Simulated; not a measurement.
# Al2SSe monolayer in a perpendicular field

What dipole does a perpendicular field induce in the Al2SSe monolayer, and does the gap follow? A positive field points along +c.

Main program and level: unnamed code; plane-wave DFT, PBE-D3(BJ), built-in PAW.

## (1) The starting structure

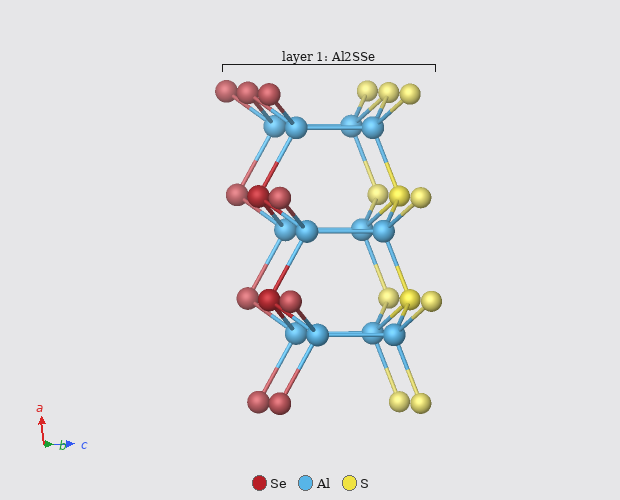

The cell as given, from the side, with the c axis across the page (selenium red, aluminium blue, sulfur yellow). 2×1×1 cells are drawn. Some periodic images of atoms are drawn too.

The cell holds 4 atoms: 1 Se, 2 Al and 1 S. Its edges and angles: a = 3.689 Å, b = 3.689 Å, c = 39.951 Å, α = 90.0°, β = 90.0°, γ = 120.0°. Vacuum lies along c.

## (2) Relaxing the slab

The starting cell is a guess, so the in-plane lattice and the atoms are relaxed first, with the slab cut off from its images along the normal.

input.yaml reads:

```yaml
crystal:
  lattice:
    - [3.6894, 0.0, 0.0]
    - [-1.8447, 3.1951141247, 0.0]
    - [0.0, 0.0, 39.9508750211]
  atoms:
    - { symbol: Se, position: [0.3333333333, 0.6666666667, 0.4442956504] }
    - { symbol: Al, position: [0.0, 0.0, 0.4740851334] }
    - { symbol: Al, position: [0.0, 0.0, 0.5346595262] }
    - { symbol: S, position: [0.3333333333, 0.6666666667, 0.5557043496] }
  periodic: [true, true, false]
kpoints:
  mp_grid: { grid: [12, 12, 1] }
hamiltonian:
  xc: pbe
  dispersion: d3bj
scf:
  occupations: { method: fermi_dirac, width: 0.05 }
  convergence: { dr2_threshold: 1.0e-09 }
relax:
  f_tol: 0.004
  max_steps: 90
  cell: {}
output:
  write_potential: true
  write_density: true
  volumetric_format: npy
```

Command:

```
> dft run input.yaml --threads 2 --pin off --max-ram 3072MiB --backend cpu --events-out ev --progress --plain --runs-dir out
```

Numbers of over 12 decimals in the logs are rounded to 6 here.

The program printed:

```text
Warning: relax.cell: scf.convergence.dr2_threshold = 1e-9 eV is looser than the 1.91545388823e-10 eV advised for a relaxation that steers and ends on the stress (1e-10 eV for each atom of the cell: 4, times the square of relax.cell.stress_2d_tol = 0.05 N/m over 14.5 Å (the atoms' height at the walk's start and 5 Å past either face), 3.460e-2 GPa, over a crystal's default 0.05). What an SCF threshold leaves in a stress goes as its square root, and in the free energy as the threshold itself, and one threshold admits the most on a small cell: [figures from the program's tests cut] Set scf.convergence.dr2_threshold to 1.91545388823e-10 eV or tighter. [rest of the remark cut]
Engine: dft, x86_64-unknown-linux-gnu
Pseudopotentials: kind: paw
Pseudopotential: Se, paw, valence charge 16, recommended cutoff 420 eV (normal), Se.paw
Pseudopotential: Al, paw, valence charge 3, recommended cutoff 420 eV (normal), Al.paw
Pseudopotential: S, paw, valence charge 6, recommended cutoff 420 eV (normal), S.paw
Functional definition: PBE
  parameter kappa = 0.804
  parameter beta = 0.066725
  exchange = pbe_x(kappa = kappa, mu = beta*pi^2/3)
  correlation = pbe_c(beta = beta)
Crystal: 4 atoms, lattice volume = 470.943 Å³
Basis set: ecut = 420 eV, 9217 PW (Γ), exchange–correlation on 50×50×540 points (8 copies of the dense FFT grid, shifted against one another)
Bands: 18, of which v1, the nominal top of the filled ones, is band 14 counted from 1 (13 counted from 0)
Symmetry: 6 space group operations
Space group: P3m1 (ITA 156), of the structure as read, at distance tolerance 7.8e-5 Å
k-points: 19 of 144 (time reversal used)
Non-local potential: Se, projectors of the file, l = 0: 2, l = 1: 2, l = 2: 3, l = 3: 1
Non-local potential: Al, projectors of the file, l = 0: 2, l = 1: 2, l = 2: 1
Non-local potential: S, projectors of the file, l = 0: 2, l = 1: 2, l = 2: 2
PAW form: soft (Blöchl's): semilocal exchange-correlation on the pseudo side does not see the compensation charge
PAW one-centre angular grid: Se, 590 points (default); XC on 64 Gauss nodes
PAW one-centre angular grid: Al, 110 points (default); XC on 64 Gauss nodes
PAW one-centre angular grid: S, 110 points (default); XC on 64 Gauss nodes
Initial density: superposition of atomic densities (neutral atoms: chi_scale 0, normalization atom), corrected by the library's trained network
Initial wavefunctions: pseudopotential atomic-orbital guess
Functional: x = pbe(κ = 0.804, μ = 0.219515), c = pbe(β = 0.066725)
SCF iter   1: F=—  HF=-7449.945703 eV  |F-HF|=—  |Δ(HF+E_count)|=         —  Δρ=1.07e-3  dr2=1.51e-2  ethr=1.77e-3  ⟨swp⟩=13.7  Hψ=3058  notcnv=0
preconditioner: auto → Resta (q_TF=auto, 1.704 Å⁻¹)  ε∞=1.6  [insulator: Δε(μ)=1.632 eV  Ē_g=9.251 eV  σ=0.050 eV  W_gap=1.00  n_scr=20 (ndim 8)  ℏωp=7.3 eV  f_vac=0.782  D(μ)=0.00/eV (n_scr^D=0)  ε∞_Penn≈1.6  vacuum switching on, ρ_ref=6.2e-3 e/Å³]
SCF iter   2: F=—  HF=-7449.943498 eV  |F-HF|=—  |Δ(HF+E_count)|=   2.20e-3  Δρ=4.56e-4  dr2=3.08e-3  ethr=5.38e-5  ⟨swp⟩=3.6  Hψ=879  notcnv=0
SCF iter   3: F=—  HF=-7449.943419 eV  |F-HF|=—  |Δ(HF+E_count)|=   7.87e-5  Δρ=2.52e-4  dr2=4.79e-4  ethr=1.10e-5  ⟨swp⟩=2.2  Hψ=498  notcnv=0
SCF iter   4: F=—  HF=-7449.943938 eV  |F-HF|=—  |Δ(HF+E_count)|=   5.19e-4  Δρ=1.42e-4  dr2=5.63e-4  ethr=1.71e-6  ⟨swp⟩=2.6  Hψ=560  notcnv=0
SCF iter   5: F=—  HF=-7449.943959 eV  |F-HF|=—  |Δ(HF+E_count)|=   2.13e-5  Δρ=5.56e-5  dr2=1.33e-5  ethr=1.71e-6  ⟨swp⟩=2.5  Hψ=441  notcnv=0
SCF iter   6: F=—  HF=-7449.943960 eV  |F-HF|=—  |Δ(HF+E_count)|=   1.17e-6  Δρ=1.42e-5  dr2=1.52e-6  ethr=4.75e-8  ⟨swp⟩=3.1  Hψ=679  notcnv=0
SCF iter   7: F=—  HF=-7449.943970 eV  |F-HF|=—  |Δ(HF+E_count)|=   9.54e-6  Δρ=4.04e-6  dr2=7.25e-8  ethr=5.43e-9  ⟨swp⟩=2.9  Hψ=611  notcnv=0
SCF iter   8: F=—  HF=-7449.943970 eV  |F-HF|=—  |Δ(HF+E_count)|=   2.86e-7  Δρ=1.37e-6  dr2=8.73e-9  ethr=2.59e-10  ⟨swp⟩=3.3  Hψ=698  notcnv=0
SCF iter   9: F=-7449.943970 eV  HF=-7449.943970 eV  |F-HF|=7.68e-10  |Δ(HF+E_count)|=   5.93e-8  Δρ=2.21e-7  dr2=3.47e-10  ethr=3.57e-12  ⟨swp⟩=9.8  Hψ=2766  notcnv=0
SCF 1 converged in 9 iterations: F = -7449.943970 eV  dr2 = 3.47e-10
  greatest PAW one-centre occupation: 1.000 electrons in one spin orbital (limit 2), on the Se atom at site 0 (counted from 0), in its partial waves of l = 2
relax step   1: F+E_penalty+E_count = -7449.94397036 eV  Δ(F+E_penalty+E_count) = +0.000e0 eV  max|allowed force component| = 1.222e0 eV/Å  Δτ_max = 0.0000 Å  P = +0.801 N/m  Ω = 470.943 Å³  fix = [c, alpha, beta]  reactions: c +0.000 N/m  (9 SCF iters, accepted)
Crystal: 4 atoms, lattice volume = 462.199 Å³
Basis set: ecut = 420 eV, 8857 PW (Γ), exchange–correlation on 50×50×540 points (8 copies of the dense FFT grid, shifted against one another)
Initial density: handed on by an earlier stage of this run
Initial wavefunctions: those handed on with the density
iter 1 solved again at ethr=5.63e-4 eV; its pass at ethr=3.10e-3 eV (dr2=1.58e-1 eV) is discarded
SCF iter   1: F=—  HF=-7450.167698 eV  |F-HF|=—  |Δ(HF+E_count)|=         —  Δρ=3.77e-3  dr2=1.48e-1  ethr=5.63e-4  ⟨swp⟩=1.7  Hψ=3303  notcnv=0
preconditioner: auto → Resta (q_TF=auto, 1.710 Å⁻¹)  ε∞=1.6  [insulator: Δε(μ)=1.965 eV  Ē_g=9.191 eV  σ=0.050 eV  W_gap=1.00  n_scr=20 (ndim 8)  ℏωp=7.3 eV  f_vac=0.774  D(μ)=0.00/eV (n_scr^D=0)  ε∞_Penn≈1.6  vacuum switching on, ρ_ref=6.1e-3 e/Å³]
SCF iter   2: F=—  HF=-7450.147341 eV  |F-HF|=—  |Δ(HF+E_count)|=   2.04e-2  Δρ=1.98e-3  dr2=5.34e-2  ethr=5.29e-4  ⟨swp⟩=4.5  Hψ=834  notcnv=0  defer=1
SCF iter   3: F=—  HF=-7450.139062 eV  |F-HF|=—  |Δ(HF+E_count)|=   8.28e-3  Δρ=1.14e-3  dr2=8.46e-3  ethr=1.91e-4  ⟨swp⟩=4.0  Hψ=694  notcnv=0  defer=1
SCF iter   4: F=—  HF=-7450.140046 eV  |F-HF|=—  |Δ(HF+E_count)|=   9.84e-4  Δρ=6.65e-4  dr2=1.02e-2  ethr=3.02e-5  ⟨swp⟩=2.9  Hψ=678  notcnv=0
SCF iter   5: F=—  HF=-7450.138726 eV  |F-HF|=—  |Δ(HF+E_count)|=   1.32e-3  Δρ=2.03e-4  dr2=2.38e-4  ethr=3.02e-5  ⟨swp⟩=2.2  Hψ=471  notcnv=0
SCF iter   6: F=—  HF=-7450.138726 eV  |F-HF|=—  |Δ(HF+E_count)|=   5.40e-7  Δρ=8.18e-5  dr2=8.11e-5  ethr=8.51e-7  ⟨swp⟩=2.8  Hψ=694  notcnv=0
SCF iter   7: F=—  HF=-7450.138637 eV  |F-HF|=—  |Δ(HF+E_count)|=   8.91e-5  Δρ=3.14e-5  dr2=9.00e-6  ethr=2.90e-7  ⟨swp⟩=2.5  Hψ=514  notcnv=0
SCF iter   8: F=—  HF=-7450.138632 eV  |F-HF|=—  |Δ(HF+E_count)|=   4.78e-6  Δρ=5.38e-6  dr2=2.74e-7  ethr=3.22e-8  ⟨swp⟩=2.9  Hψ=572  notcnv=0
SCF iter   9: F=—  HF=-7450.138643 eV  |F-HF|=—  |Δ(HF+E_count)|=   1.11e-5  Δρ=8.44e-7  dr2=4.45e-9  ethr=9.78e-10  ⟨swp⟩=3.2  Hψ=647  notcnv=0
[...]
preconditioner: auto → Resta (q_TF=auto, 1.712 Å⁻¹)  ε∞=1.6  [insulator: Δε(μ)=2.061 eV  Ē_g=9.142 eV  σ=0.050 eV  W_gap=1.00  n_scr=20 (ndim 8)  ℏωp=7.4 eV  f_vac=0.774  D(μ)=0.00/eV (n_scr^D=0)  ε∞_Penn≈1.6  vacuum switching on, ρ_ref=6.1e-3 e/Å³]
SCF iter   2: F=—  HF=-7450.143163 eV  |F-HF|=—  |Δ(HF+E_count)|=   5.00e-4  Δρ=3.90e-4  dr2=3.33e-3  ethr=1.53e-5  ⟨swp⟩=2.7  Hψ=537  notcnv=0
SCF iter   3: F=—  HF=-7450.142712 eV  |F-HF|=—  |Δ(HF+E_count)|=   4.51e-4  Δρ=1.94e-4  dr2=3.81e-4  ethr=1.19e-5  ⟨swp⟩=2.0  Hψ=420  notcnv=0
SCF iter   4: F=—  HF=-7450.142678 eV  |F-HF|=—  |Δ(HF+E_count)|=   3.42e-5  Δρ=1.05e-4  dr2=1.42e-4  ethr=1.36e-6  ⟨swp⟩=2.4  Hψ=595  notcnv=0
SCF iter   5: F=—  HF=-7450.142659 eV  |F-HF|=—  |Δ(HF+E_count)|=   1.93e-5  Δρ=3.06e-5  dr2=3.76e-6  ethr=5.06e-7  ⟨swp⟩=2.3  Hψ=460  notcnv=0
SCF iter   6: F=—  HF=-7450.142576 eV  |F-HF|=—  |Δ(HF+E_count)|=   8.27e-5  Δρ=6.72e-6  dr2=6.93e-7  ethr=1.34e-8  ⟨swp⟩=3.1  Hψ=632  notcnv=0
SCF iter   7: F=—  HF=-7450.142587 eV  |F-HF|=—  |Δ(HF+E_count)|=   1.03e-5  Δρ=2.23e-6  dr2=4.20e-8  ethr=2.48e-9  ⟨swp⟩=2.3  Hψ=476  notcnv=0
SCF iter   8: F=—  HF=-7450.142587 eV  |F-HF|=—  |Δ(HF+E_count)|=   1.13e-8  Δρ=4.67e-7  dr2=1.28e-9  ethr=1.50e-10  ⟨swp⟩=3.6  Hψ=777  notcnv=0
SCF iter   9: F=-7450.142587 eV  HF=-7450.142587 eV  |F-HF|=4.73e-11  |Δ(HF+E_count)|=   1.02e-9  Δρ=1.59e-7  dr2=2.59e-10  ethr=3.57e-12  ⟨swp⟩=10.4  Hψ=2291  notcnv=0
SCF 3 converged in 9 iterations: F = -7450.142587 eV  dr2 = 2.59e-10
relax step   3: F+E_penalty+E_count = -7450.14258652 eV  Δ(F+E_penalty+E_count) = -3.943e-3 eV  max|allowed force component| = 6.541e-2 eV/Å  Δτ_max = 0.0310 Å  P = -0.105 N/m  Ω = 458.852 Å³  energy of the carried Pulay correction = +3.379e-4 eV  fix = [c, alpha, beta]  reactions: c -0.000 N/m  (9 SCF iters, accepted)
[...]
relax step   4: F+E_penalty+E_count = -7450.14275122 eV  Δ(F+E_penalty+E_count) = -1.647e-4 eV  max|allowed force component| = 1.294e-2 eV/Å  Δτ_max = 0.0024 Å  P = -0.041 N/m  Ω = 458.704 Å³  energy of the carried Pulay correction = +3.420e-4 eV  fix = [c, alpha, beta]  reactions: c -0.000 N/m  (7 SCF iters, accepted)
[...]
relax step   5: F+E_penalty+E_count = -7450.14277331 eV  Δ(F+E_penalty+E_count) = -2.209e-5 eV  max|allowed force component| = 4.375e-3 eV/Å  Δτ_max = 0.0012 Å  P = -0.001 N/m  Ω = 458.382 Å³  energy of the carried Pulay correction = +3.512e-4 eV  fix = [c, alpha, beta]  reactions: c -0.000 N/m  (6 SCF iters, accepted)
[...]
relax step   6: F+E_penalty+E_count = -7450.14277361 eV  Δ(F+E_penalty+E_count) = -3.034e-7 eV  max|allowed force component| = 1.343e-3 eV/Å  Δτ_max = 0.0004 Å  P = +0.002 N/m  Ω = 458.399 Å³  energy of the carried Pulay correction = +3.507e-4 eV  fix = [c, alpha, beta]  reactions: c +0.000 N/m  (5 SCF iters, accepted)
Initial wavefunctions: pseudopotential atomic-orbital guess (no wavefunctions were taken with the density)
iter 1 solved again at ethr=6.60e-7 eV; its pass at ethr=3.10e-3 eV (dr2=1.85e-4 eV) is discarded
SCF iter   1: F=—  HF=-7450.142558 eV  |F-HF|=—  |Δ(HF+E_count)|=         —  Δρ=6.18e-6  dr2=3.18e-8  ethr=6.60e-7  ⟨swp⟩=5.0  Hψ=4221  notcnv=0
eigensolver tolerance schedule: the retry pair's looser diagonalisation over-reported the residual by 5820.36 of it (diagonalisation noise at an unbounded share of the residual, at the tolerance the schedule requests for it); recorded, not acted on — ethr = c·dr2/N_el stays at c = 1.0e-1
preconditioner: auto → Resta (q_TF=auto, 1.712 Å⁻¹)  ε∞=1.6  [insulator: Δε(μ)=2.065 eV  Ē_g=9.142 eV  σ=0.050 eV  W_gap=1.00  n_scr=20 (ndim 8)  ℏωp=7.4 eV  f_vac=0.775  D(μ)=0.00/eV (n_scr^D=0)  ε∞_Penn≈1.6  vacuum switching on, ρ_ref=6.1e-3 e/Å³]
SCF iter   2: F=—  HF=-7450.142481 eV  |F-HF|=—  |Δ(HF+E_count)|=   7.69e-5  Δρ=3.06e-6  dr2=1.35e-8  ethr=1.13e-10  ⟨swp⟩=5.0  Hψ=1133  notcnv=0
SCF iter   3: F=—  HF=-7450.142481 eV  |F-HF|=—  |Δ(HF+E_count)|=   6.68e-8  Δρ=1.34e-6  dr2=1.47e-8  ethr=4.83e-11  ⟨swp⟩=2.1  Hψ=609  notcnv=0
SCF iter   4: F=—  HF=-7450.142481 eV  |F-HF|=—  |Δ(HF+E_count)|=   9.66e-9  Δρ=5.73e-7  dr2=5.11e-9  ethr=4.83e-11  ⟨swp⟩=2.8  Hψ=497  notcnv=0
SCF iter   5: F=-7450.142481 eV  HF=-7450.142481 eV  |F-HF|=6.47e-10  |Δ(HF+E_count)|=  7.45e-10  Δρ=2.83e-7  dr2=1.59e-10  ethr=3.57e-12  ⟨swp⟩=13.5  Hψ=2920  notcnv=0
SCF 7 converged in 5 iterations: F = -7450.142481 eV  dr2 = 1.59e-10
relax step   7: F+E_penalty+E_count = -7450.14248132 eV  Δ(F+E_penalty+E_count) = +2.923e-4 eV  max|allowed force component| = 1.355e-3 eV/Å  Δτ_max = 0.0000 Å  P = -0.003 N/m  Ω = 458.399 Å³  fix = [c, alpha, beta]  reactions: c -0.000 N/m  stress off target by 2.85e-3 N/m on what of the cell is left free  SCF on the basis re-selected at this cell (its energy is not comparable with the rows above)  (5 SCF iters)
basis re-selected at this cell: Δ(F+E_penalty+E_count) = +2.923e-4 eV, ΔP = -0.005 N/m vs the last step (what re-selecting the basis moved, of the pressure what is left beyond the Pulay correction that the steps carried, after the strain that the cell walked since its last selection, with what the two solves' SCF thresholds leave and, on support functions, any second-order correction that the steps lacked; it is no m [...]
SCF converged after 5 iterations
Free energy (F): -7450.142481 eV
Harris-Foulkes:  -7450.142481 eV  (|F-HF|=6.47e-10)
Internal energy: -7450.142481 eV  (E = F + TS)
E sigma→0 (E₀):  -7450.142481 eV
Fermi energy:    -4.963455 eV
--- Per-component energies (eV) ---
  E_band       = -721.163524
  E_kinetic    = 271.247149
  E_local      = -50168.179223  (includes V_loc(G=0)·N_el)
  E_nonlocal   = -546.863262
  E_hartree    = 24879.225321
  E_xc         = -280.622345
  E_vxc        = -243.196692  (∫ρ·V_xc dr)
  E_paw        = -3446.002271  (= ΣΔE_a)
  E_vpaw       = 207.378162  (= ΣTr[D̂ρ^β])
  E_aug_tail   = -0.000585  (compensation charges beyond the density's cutoff)
  E_ewald      = 21841.907352
  E_disp       = -0.854618  (pairwise vdW)
  E_smearing   = -0.000000  (= −TS)
  E_closure    = -0.000000  (closes the sum)
  Σ components = -7450.142481   (vs F -7450.142481, Δ=0.00e0)
--- Forces (eV/Å), atoms counted from 1 ---
  atom   1  Se    -0.00000000    -0.00000000    -0.00128376
  atom   2  Al     0.00000000     0.00000000     0.00135380
  atom   3  Al     0.00000000     0.00000000    -0.00039683
  atom   4  S     -0.00000000    -0.00000000     0.00032388
  max |Σ_I F_I| component: 2.91e-6 eV/Å
--- 2D stress c σ (N/m, compression-positive) ---
       -0.002855      -0.000000       0.000000
       -0.000000      -0.002855       0.000000
        0.000000       0.000000      -0.000000
  P = ½ c Tr σ = -0.0029 N/m
--- Band table (eV; the first three rows and the last of 19) ---
  k-point 0: bands = [... 10 lower, -7.5006, -6.2520, -6.2520, -6.2486, -2.8209, -1.8700, -0.6240, -0.6240]
  k-point 1: bands = [... 10 lower, -7.5833, -6.8109, -6.3640, -6.1524, -2.4492, -1.4900 (-1.4900°), -0.9508, -0.4773]
  k-point 2: bands = [... 10 lower, -7.8357, -7.7929, -6.6405, -6.0691, -2.1130, -1.7441, -0.5484, -0.4573]
  k-point 18: bands = [... 10 lower, -9.6786, -8.2528, -7.5372, -6.8344, -3.9297, -1.6557, -1.4352, -0.6272]
  ° read free of the cell's end (the report's vacuum.weakly_bound_levels)
--- Relaxed structure (6 steps of the walk, 6 accepted, 1 SCFs on fresh bases) ---
  F+E_penalty+E_count = -7450.14248132 eV   max|allowed force component| = 1.355e-3 eV/Å   (the final SCF, on the basis selected at the relaxed cell)
  cell:  # Å, volume = 458.3994 Å³
    - [3.639934, 0.0, 0]
    - [-1.819967, 3.152276, 0]
    - [0, 0, 39.9508750211]
  atoms:
    - { symbol: Se, position: [0.333333, 0.666667, 0.440706] }
    - { symbol: Al, position: [0, -3.700743415524894e-17, 0.471193] }
    - { symbol: Al, position: [0, -3.700743415524894e-17, 0.535530] }
    - { symbol: S, position: [0.333333, 0.666667, 0.561316] }
```

Run time: 32 s. Hardware: 2 threads of Intel Xeon 6975P-C (Granite Rapids), shared host; peak memory 0.71 GiB.

Step by step:

| step | energy less that of the first step (eV) | largest force component (eV/Å) | volume (Å³) |
| --- | --- | --- | --- |
| 1 | 0.0000 | 1.2222 | 470.94 |
| 2 | -0.1947 | 0.1690 | 462.20 |
| 3 | -0.1986 | 0.0654 | 458.85 |
| 4 | -0.1988 | 0.0129 | 458.70 |
| 5 | -0.1988 | 0.0044 | 458.38 |
| 6 | -0.1988 | 0.0013 | 458.40 |
| 7* | -0.1985 | 0.0014 | 458.40 |

Relaxation steps marked * repeat the geometry before them on a plane-wave basis chosen anew for their cell, so energy and pressure can jump there.

The run keeps the 6 symmetry operations that it works with, so distortions that break them were not tested.

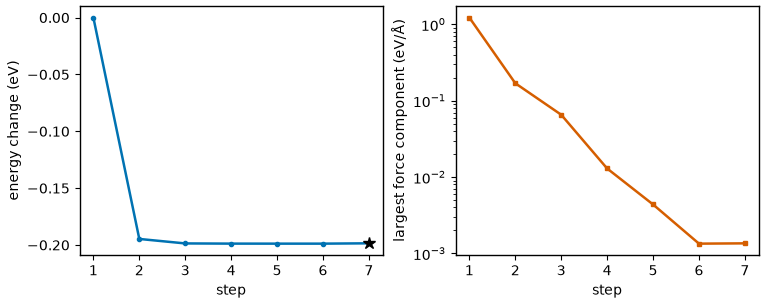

Energy and largest force along the relaxation. Stars mark steps on a basis chosen anew.

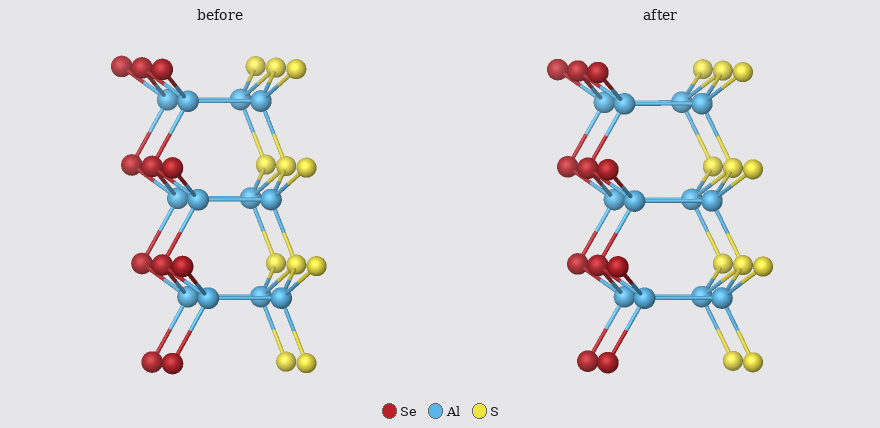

The structure before and after the relaxation, drawn at the same scale.

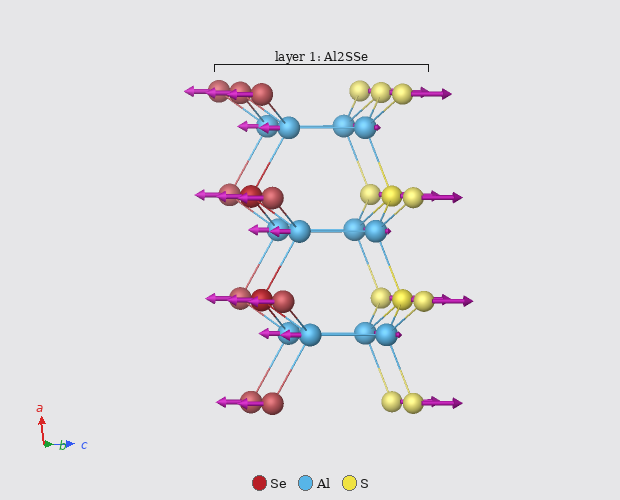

Displacements in the relaxation, exaggerated, measured against the changing cell; the longest in the cell stands for 0.22 Å. 2×1×1 cells are drawn. Some periodic images of atoms are drawn too.

| cell as run | before | after | change |
| --- | --- | --- | --- |
| a (Å) | 3.689 | 3.640 | -1.3 % |
| b (Å) | 3.689 | 3.640 | -1.3 % |

The atoms that moved most (Å, along periodic axes as changes of fractional coordinates times the final cell, across vacuum about the mean position):

| atom | dx | dy | dz | length |
| --- | --- | --- | --- | --- |
| S4 | 0.000 | 0.000 | 0.224 | 0.224 |
| Se1 | 0.000 | 0.000 | -0.143 | 0.143 |
| Al2 | 0.000 | 0.000 | -0.116 | 0.116 |
| Al3 | 0.000 | 0.000 | 0.035 | 0.035 |

Numbers from this step:

```
gap on the k-mesh : 2.065 eV
```

The lattice constant a goes from 3.689 to 3.640 Å.

(Part 1 of 2 ends here.)

[Logs are printed without paths, hosts, clocks, repeated set-up lines and the standing remarks that a program may print on its own settings, such as how far it seeks lower states.]

[Hosts, paths, dates, database ids (printed as entryN), source tags and the programs' standing remarks are cut or masked in the printed files.]

[Maps of the electrostatic potential energy from the program leave out the sawtooth potential of an applied field or a dipole correction, so their vacuum need not be flat; planar profiles and work functions include it.]
